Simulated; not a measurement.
# Amorphous As2Se3: valence band and core levels, part 5 of 7

How wide do site differences make the core lines of amorphous As2Se3?

DFT, PBE, plane-wave PAW, scalar-relativistic; PAW set soft_1.

So far. Step 5 (Dynamics at 300 K): Beyond half the shortest lattice vector, 5.0 Å, g(r) counts periodic images.

## 6. Relaxing the atoms

The quenched cell is relaxed to a local minimum.

Input file input.yaml:

```yaml
crystal:
  lattice:
    - [9.9238207262, 0.0, 0.0]
    - [0.0, 9.9238207262, 0.0]
    - [0.0, 0.0, 9.9238207262]
  atoms:
    - { symbol: As, position: [0.5250937606, 1.0901040146, 0.6079859] }
    - { symbol: As, position: [0.2897529447, 0.4174417404, 0.8679422724] }
    - { symbol: As, position: [-0.1690452241, 0.9784023429, 0.8167641216] }
    - { symbol: As, position: [0.5662801648, 0.4290082828, 0.4186570291] }
    - { symbol: As, position: [0.1104062486, 0.5179656668, 0.6005863285] }
    - { symbol: As, position: [0.5183926187, 0.9756090212, 0.1181980175] }
    - { symbol: As, position: [0.0759201792, 0.6733257098, 0.0136822097] }
    - { symbol: As, position: [0.7880234184, 0.706269725, 0.5862620511] }
    - { symbol: As, position: [0.5536740051, 0.3700192953, 0.1048831663] }
    - { symbol: As, position: [0.0797155249, 0.0413075797, 0.8892262033] }
    - { symbol: As, position: [0.7529533198, 0.2376754847, 0.6027198038] }
    - { symbol: As, position: [0.323392856, 0.6165137248, 0.7125965174] }
    - { symbol: As, position: [0.3397825682, 0.2358582184, 0.3034854501] }
    - { symbol: As, position: [0.8101911044, 0.6840374868, 0.2595743846] }
    - { symbol: Se, position: [0.7547059358, 0.6675068089, 0.9901302384] }
    - { symbol: Se, position: [-0.0069977578, 1.1786956163, 0.5808584614] }
    - { symbol: Se, position: [0.5393207793, 0.4833395913, 0.6540351394] }
    - { symbol: Se, position: [-0.2168907362, 0.4487129093, 0.0536643605] }
    - { symbol: Se, position: [0.2827529974, 0.5518098417, 1.0755538948] }
    - { symbol: Se, position: [0.5071846382, 0.6197683965, 0.2936470767] }
    - { symbol: Se, position: [0.4783399809, 0.9373978777, 0.4108731604] }
    - { symbol: Se, position: [0.2377256169, 0.8375293585, -0.0812697923] }
    - { symbol: Se, position: [0.535592767, 0.9114663382, 0.7579843633] }
    - { symbol: Se, position: [0.0478630411, 0.4149254174, 0.8325592138] }
    - { symbol: Se, position: [-0.0310395884, 0.1919495215, 0.3512992052] }
    - { symbol: Se, position: [0.2537657012, 0.0545498247, 0.4496136843] }
    - { symbol: Se, position: [0.0248216651, 0.7445231096, 0.6034474702] }
    - { symbol: Se, position: [0.7570121051, 0.8830757796, 0.4076980363] }
    - { symbol: Se, position: [0.6680096806, 0.1562483843, 0.1435599175] }
    - { symbol: Se, position: [-0.0948526079, -0.0354509456, 1.0451414714] }
    - { symbol: Se, position: [0.7503156734, 0.2045011279, 0.8469548817] }
    - { symbol: Se, position: [1.1311391288, 0.3670742984, 0.2791182712] }
    - { symbol: Se, position: [0.0514577546, 0.7136727144, 0.2535188033] }
    - { symbol: Se, position: [0.8178451294, 0.4908437664, 0.4676896176] }
    - { symbol: Se, position: [0.2956838351, 0.0750936666, 0.1004069627] }
kpoints:
  mp_grid: { grid: [2, 2, 2] }
scf:
  occupations: { method: fermi_dirac, width: 0.03 }
  n_extra_bands: 25
hamiltonian:
  xc: pbe
  pseudopotentials: { kind: paw, paw: { folder: soft_1 } }
output:
  forces: true
relax:
  f_tol: 0.05
  max_steps: 60
```

The run is started by

```bash
$ dft run input.yaml --threads 8 --pin off --max-ram 23552MiB --backend cpu --events-out ev --progress --plain --runs-dir out
```

Numbers of over 12 decimals in the logs are rounded to 6 here.

Output:

```text
[...]
Crystal: 35 atoms, lattice volume = 977.320 Å³
Basis set: ecut = 420 eV, 19093 PW (Γ), exchange–correlation on 144×144×144 points (8 copies of the dense FFT grid, shifted against one another)
Bands: 298, of which v1, the nominal top of the filled ones, is band 273 counted from 1 (272 counted from 0)
Symmetry: 1 space group operations
[...]
k-points: 8
[...]
SCF iter   1: F=—  HF=-182839.674150 eV  |F-HF|=—  |Δ(HF+E_count)|=         —  Δρ=3.28e-2  dr2=3.88e1  ethr=3.10e-3  ⟨swp⟩=6.0  Hψ=8883  notcnv=0
[...]
SCF iter  10: F=-182833.314120 eV  HF=-182833.314161 eV  |F-HF|=4.13e-5  |Δ(HF+E_count)|=   3.25e-5  Δρ=4.43e-5  dr2=5.16e-5  ethr=1.14e-8  ⟨swp⟩=3.0  Hψ=8577  notcnv=0
SCF 1 converged in 10 iterations: F = -182833.314120 eV  dr2 = 5.16e-5
[...]
relax step   1: F+E_penalty+E_count = -182833.31411996 eV  Δ(F+E_penalty+E_count) = +0.000e0 eV  max|allowed force component| = 1.144e0 eV/Å  Δτ_max = 0.0000 Å  (10 SCF iters, dr2 threshold 6.25e-5 eV, accepted)
[...]
SCF iter   8: F=-182834.284327 eV  HF=-182834.284343 eV  |F-HF|=1.66e-5  |Δ(HF+E_count)|=   1.64e-5  Δρ=2.80e-5  dr2=2.04e-5  ethr=1.50e-8  ⟨swp⟩=2.0  Hψ=7195  notcnv=0
SCF 2 converged in 8 iterations: F = -182834.284327 eV  dr2 = 2.04e-5
relax step   2: F+E_penalty+E_count = -182834.28432660 eV  Δ(F+E_penalty+E_count) = -9.702e-1 eV  max|allowed force component| = 4.906e-1 eV/Å  Δτ_max = 0.1947 Å  (8 SCF iters, dr2 threshold 8.18e-5 eV, accepted)
SCF iter   1: F=—  HF=-182834.705439 eV  |F-HF|=—  |Δ(HF+E_count)|=         —  Δρ=8.12e-3  dr2=5.29e-1  ethr=1.10e-3  ⟨swp⟩=4.0  Hψ=4878  notcnv=0  defer=8
[...]
SCF iter   8: F=-182834.622821 eV  HF=-182834.622827 eV  |F-HF|=6.53e-6  |Δ(HF+E_count)|=   3.49e-6  Δρ=2.07e-5  dr2=8.79e-6  ethr=2.75e-9  ⟨swp⟩=4.0  Hψ=7897  notcnv=0
SCF 3 converged in 8 iterations: F = -182834.622821 eV  dr2 = 8.79e-6
relax step   3: F+E_penalty+E_count = -182834.62282091 eV  Δ(F+E_penalty+E_count) = -3.385e-1 eV  max|allowed force component| = 5.259e-1 eV/Å  Δτ_max = 0.1937 Å  (8 SCF iters, dr2 threshold 1.50e-5 eV, accepted)
[... from here on, the SCF cycles and remarks between the steps are left out ...]
relax step   4: F+E_penalty+E_count = -182835.00426484 eV  Δ(F+E_penalty+E_count) = -3.814e-1 eV  max|allowed force component| = 5.636e-1 eV/Å  Δτ_max = 0.1949 Å  (6 SCF iters, dr2 threshold 5.09e-5 eV, accepted)
relax step   5: F+E_penalty+E_count = -182835.30850148 eV  Δ(F+E_penalty+E_count) = -3.042e-1 eV  max|allowed force component| = 3.524e-1 eV/Å  Δτ_max = 0.2000 Å  (6 SCF iters, dr2 threshold 1.00e-4 eV, accepted)
relax step   6: F+E_penalty+E_count = -182835.51748935 eV  Δ(F+E_penalty+E_count) = -2.090e-1 eV  max|allowed force component| = 2.499e-1 eV/Å  Δτ_max = 0.2000 Å  (6 SCF iters, dr2 threshold 4.85e-5 eV, accepted)
relax step   7: F+E_penalty+E_count = -182835.66570558 eV  Δ(F+E_penalty+E_count) = -1.482e-1 eV  max|allowed force component| = 2.827e-1 eV/Å  Δτ_max = 0.1951 Å  (7 SCF iters, dr2 threshold 2.44e-5 eV, accepted)
relax step   8: F+E_penalty+E_count = -182835.77551642 eV  Δ(F+E_penalty+E_count) = -1.098e-1 eV  max|allowed force component| = 4.193e-1 eV/Å  Δτ_max = 0.1938 Å  (7 SCF iters, dr2 threshold 4.02e-5 eV, accepted)
relax step   9: F+E_penalty+E_count = -182835.85180059 eV  Δ(F+E_penalty+E_count) = -7.628e-2 eV  max|allowed force component| = 3.290e-1 eV/Å  Δτ_max = 0.1916 Å  (6 SCF iters, dr2 threshold 1.00e-4 eV, accepted)
relax step  10: F+E_penalty+E_count = -182835.91927341 eV  Δ(F+E_penalty+E_count) = -6.747e-2 eV  max|allowed force component| = 1.794e-1 eV/Å  Δτ_max = 0.1224 Å  (5 SCF iters, dr2 threshold 6.66e-5 eV, accepted)
relax step  11: F+E_penalty+E_count = -182835.95474460 eV  Δ(F+E_penalty+E_count) = -3.547e-2 eV  max|allowed force component| = 1.268e-1 eV/Å  Δτ_max = 0.0727 Å  (6 SCF iters, dr2 threshold 9.57e-6 eV, accepted)
relax step  12: F+E_penalty+E_count = -182835.98535209 eV  Δ(F+E_penalty+E_count) = -3.061e-2 eV  max|allowed force component| = 1.785e-1 eV/Å  Δτ_max = 0.1080 Å  (7 SCF iters, dr2 threshold 4.78e-6 eV, accepted)
relax step  13: F+E_penalty+E_count = -182836.01026080 eV  Δ(F+E_penalty+E_count) = -2.491e-2 eV  max|allowed force component| = 1.535e-1 eV/Å  Δτ_max = 0.1258 Å  (6 SCF iters, dr2 threshold 1.59e-5 eV, accepted)
relax step  14: F+E_penalty+E_count = -182836.03288237 eV  Δ(F+E_penalty+E_count) = -2.262e-2 eV  max|allowed force component| = 1.436e-1 eV/Å  Δτ_max = 0.0804 Å  (6 SCF iters, dr2 threshold 1.74e-5 eV, accepted)
relax step  15: F+E_penalty+E_count = -182836.05050166 eV  Δ(F+E_penalty+E_count) = -1.762e-2 eV  max|allowed force component| = 1.536e-1 eV/Å  Δτ_max = 0.0679 Å  (6 SCF iters, dr2 threshold 1.53e-5 eV, accepted)
relax step  16: F+E_penalty+E_count = -182836.06074189 eV  Δ(F+E_penalty+E_count) = -1.024e-2 eV  max|allowed force component| = 1.322e-1 eV/Å  Δτ_max = 0.0547 Å  (5 SCF iters, dr2 threshold 2.07e-5 eV, accepted)
relax step  17: F+E_penalty+E_count = -182836.06590202 eV  Δ(F+E_penalty+E_count) = -5.160e-3 eV  max|allowed force component| = 7.779e-2 eV/Å  Δτ_max = 0.0405 Å  (5 SCF iters, dr2 threshold 1.29e-5 eV, accepted)
SCF iter   1: F=—  HF=-182836.068808 eV  |F-HF|=—  |Δ(HF+E_count)|=         —  Δρ=8.98e-4  dr2=4.79e-3  ethr=9.56e-6  ⟨swp⟩=3.8  Hψ=4340  notcnv=0  defer=119
[...]
SCF iter   8: F=-182836.068465 eV  HF=-182836.068465 eV  |F-HF|=1.53e-8  |Δ(HF+E_count)|=   2.46e-8  Δρ=8.20e-7  dr2=1.29e-8  ethr=1.83e-11  ⟨swp⟩=4.0  Hψ=8486  notcnv=0
SCF 18 converged in 8 iterations: F = -182836.068465 eV  dr2 = 1.29e-8
relax step  18: F+E_penalty+E_count = -182836.06846507 eV  Δ(F+E_penalty+E_count) = -2.563e-3 eV  max|allowed force component| = 4.811e-2 eV/Å  Δτ_max = 0.0239 Å  (8 SCF iters, accepted)
SCF converged after 8 iterations
Free energy (F): -182836.068465 eV
[...]
Internal energy: -182836.068448 eV  (E = F + TS)
E sigma→0 (E₀):  -182836.068457 eV
Entropy (-TS):   -0.000017 eV (-0.000 meV/atom)
Fermi energy:    6.638268 eV
[...]
--- Forces (eV/Å), atoms counted from 1 ---
  atom   1  As    -0.00666052     0.00852887     0.00576766
  atom   2  As     0.00633781    -0.01948665    -0.01522955
  atom   3  As    -0.00729158     0.00274109     0.00711500
  atom   4  As    -0.03122870    -0.01357073     0.02181128
  atom   5  As     0.02061991     0.01690010    -0.00829140
  atom   6  As    -0.01837481    -0.00108595     0.00194043
  atom   7  As    -0.00013930     0.01708282     0.01124387
  atom   8  As     0.03253512     0.00272581     0.00825447
  atom   9  As    -0.00887330    -0.01448710    -0.01546892
  atom  10  As     0.01461883    -0.01331038     0.00430925
  atom  11  As    -0.01380703    -0.00630322     0.00612832
  atom  12  As     0.04811419    -0.01189028    -0.03310849
  atom  13  As     0.02961353     0.00703222     0.02441828
  atom  14  As     0.02569267     0.00091695    -0.01308519
  atom  15  Se    -0.00581143    -0.01334079     0.00826026
  atom  16  Se     0.02172386    -0.00819826    -0.00142900
  atom  17  Se    -0.04598615     0.01065827     0.01270572
  atom  18  Se    -0.00785658     0.00772536    -0.00084764
  atom  19  Se    -0.00179070    -0.00638707     0.03102909
  atom  20  Se    -0.00882645     0.00683045     0.00765055
  atom  21  Se     0.00101982     0.00177158     0.00363288
  atom  22  Se    -0.01564030    -0.00070865    -0.00039794
  atom  23  Se     0.00422487     0.00143954     0.00835808
  atom  24  Se    -0.01587181    -0.00706139     0.02168056
  atom  25  Se    -0.00895673    -0.02315218    -0.00351809
  atom  26  Se    -0.00943811     0.00008964     0.00036993
  atom  27  Se    -0.02832708     0.00081894    -0.00042669
  atom  28  Se     0.00321660    -0.00830503     0.00585095
  atom  29  Se     0.01953931     0.01418245    -0.00331278
  atom  30  Se    -0.00085824     0.01090888    -0.01957882
  atom  31  Se     0.00232097     0.01361153    -0.00840501
  atom  32  Se     0.00298737     0.01338234    -0.01363189
  atom  33  Se    -0.00512312    -0.00702662    -0.01383823
  atom  34  Se     0.01341703     0.02144774     0.00393009
  atom  35  Se    -0.00511436    -0.00447993    -0.04386910
  max |Σ_I F_I| component: 1.79e-5 eV/Å
--- Relaxed structure (18 steps of the walk, 18 accepted, 0 SCFs on fresh bases) ---
  F+E_penalty+E_count = -182836.06846507 eV   max|allowed force component| = 4.811e-2 eV/Å
  atoms:
    - { symbol: As, position: [0.527102, 1.082373, 0.633284] }
    - { symbol: As, position: [0.278524, 0.381579, 0.825367] }
    - { symbol: As, position: [-0.180595, 0.981621, 0.892610] }
    - { symbol: As, position: [0.610878, 0.417129, 0.448349] }
    - { symbol: As, position: [0.167098, 0.557320, 0.546582] }
    - { symbol: As, position: [0.538461, 1.037784, 0.164199] }
    - { symbol: As, position: [0.064768, 0.657216, -0.020232] }
    - { symbol: As, position: [0.808042, 0.734041, 0.572312] }
    - { symbol: As, position: [0.548657, 0.402013, 0.088080] }
    - { symbol: As, position: [0.086195, 0.039851, 0.911633] }
    - { symbol: As, position: [0.743574, 0.216757, 0.630109] }
    - { symbol: As, position: [0.345688, 0.602095, 0.727377] }
    - { symbol: As, position: [0.299472, 0.227781, 0.351068] }
    - { symbol: As, position: [0.803187, 0.663421, 0.226298] }
    - { symbol: Se, position: [0.716168, 0.733659, 1.002177] }
    - { symbol: Se, position: [-0.060370, 1.072840, 0.618048] }
    - { symbol: Se, position: [0.570956, 0.544497, 0.655816] }
    - { symbol: Se, position: [-0.238025, 0.495971, -0.014323] }
    - { symbol: Se, position: [0.226759, 0.484892, 1.041113] }
    - { symbol: Se, position: [0.503336, 0.557423, 0.274680] }
    - { symbol: Se, position: [0.477534, 0.951001, 0.407595] }
    - { symbol: Se, position: [0.223533, 0.837476, -0.083524] }
    - { symbol: Se, position: [0.575169, 0.878167, 0.729839] }
    - { symbol: Se, position: [0.062923, 0.411850, 0.713759] }
    - { symbol: Se, position: [-0.050425, 0.115300, 0.379896] }
    - { symbol: Se, position: [0.238115, 0.00542151, 0.420948] }
    - { symbol: Se, position: [0.054936, 0.772483, 0.592040] }
    - { symbol: Se, position: [0.764127, 0.869658, 0.368339] }
    - { symbol: Se, position: [0.682964, 0.233545, 0.209086] }
    - { symbol: Se, position: [-0.055417, 0.021611, 1.099789] }
    - { symbol: Se, position: [0.711334, 0.208373, 0.871619] }
    - { symbol: Se, position: [1.074232, 0.317664, 0.335159] }
    - { symbol: Se, position: [0.048996, 0.699309, 0.219360] }
    - { symbol: Se, position: [0.844065, 0.502855, 0.466118] }
    - { symbol: Se, position: [0.336325, 0.155796, 0.114479] }
```

The job ended after 8 min (8 threads of Arm Neoverse V1, shared host; peak memory 9.3 GiB; 62 min of CPU time).

Relaxation path:

```
step  energy less that of the first step (eV)  largest force component (eV/Å)
   1                                   0.0000                          1.1440
   2                                  -0.9702                          0.4906
   3                                  -1.3087                          0.5259
   4                                  -1.6901                          0.5636
   5                                  -1.9944                          0.3524
   6                                  -2.2034                          0.2499
   7                                  -2.3516                          0.2827
   8                                  -2.4614                          0.4193
   9                                  -2.5377                          0.3290
  10                                  -2.6052                          0.1794
  11                                  -2.6406                          0.1268
  12                                  -2.6712                          0.1785
  13                                  -2.6961                          0.1535
  14                                  -2.7188                          0.1436
  15                                  -2.7364                          0.1536
  16                                  -2.7466                          0.1322
  17                                  -2.7518                          0.0778
  18                                  -2.7543                          0.0481
```

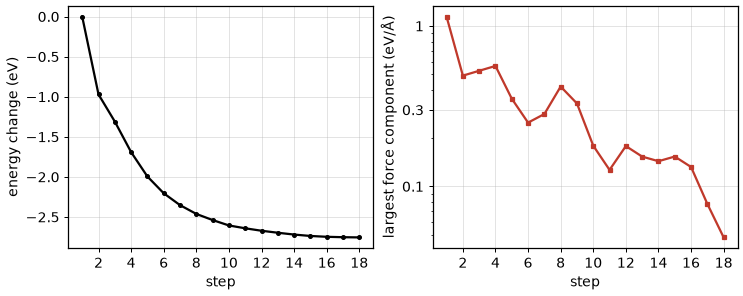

Energy and largest force along the relaxation.

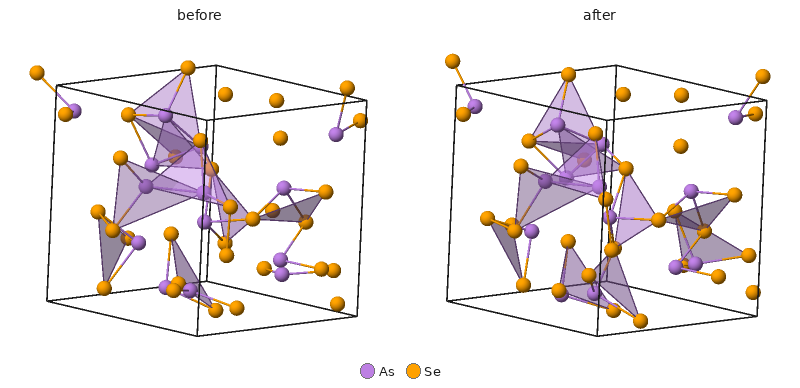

The structure before and after the relaxation, drawn at the same scale. Bonds to atoms that aren't drawn are left out.

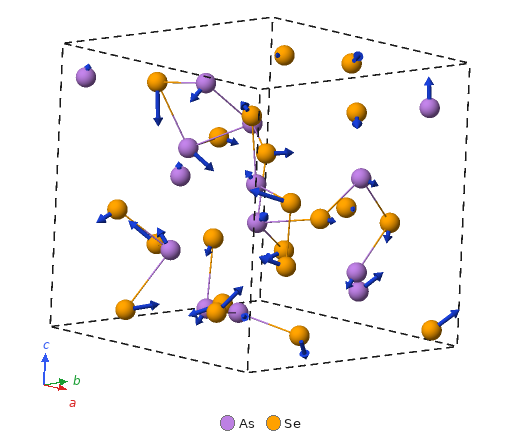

Displacements in the relaxation, scaled; the longest in the cell stands for 1.23 Å. Bonds to atoms that aren't drawn are left out.

The atoms that moved most (Å):

```
atom      dx      dy      dz  length
Se16  -0.530  -1.050   0.369   1.233
Se24   0.149  -0.031  -1.179   1.189
Se29   0.148   0.767   0.650   1.017
Se32  -0.565  -0.490   0.556   0.932
Se19  -0.556  -0.664  -0.342   0.931
Se35   0.403   0.801   0.140   0.908
Se30   0.391   0.566   0.542   0.876
 As5   0.563   0.391  -0.536   0.870
```

Numbers from this step:

```yaml
free_energy: -182836.0685 eV
fermi_energy: 6.638 eV
gap_by_band_count: 0.5752 eV
```

The relaxation ends 79 meV an atom lower, with a largest force component of 0.048 eV/Å.

(Continued in part 6 of 7.)

[Logs are printed without paths, hosts, clocks, repeated set-up lines and the standing remarks that a program may print on its own settings, such as how far it seeks lower states.]

[Hosts, paths, dates, database ids (printed as entryN), source tags and the programs' standing remarks are cut or masked in the printed files.]

[Maps of the electrostatic potential energy from the program leave out the sawtooth potential of an applied field or a dipole correction, so their vacuum need not be flat; work functions include it.]
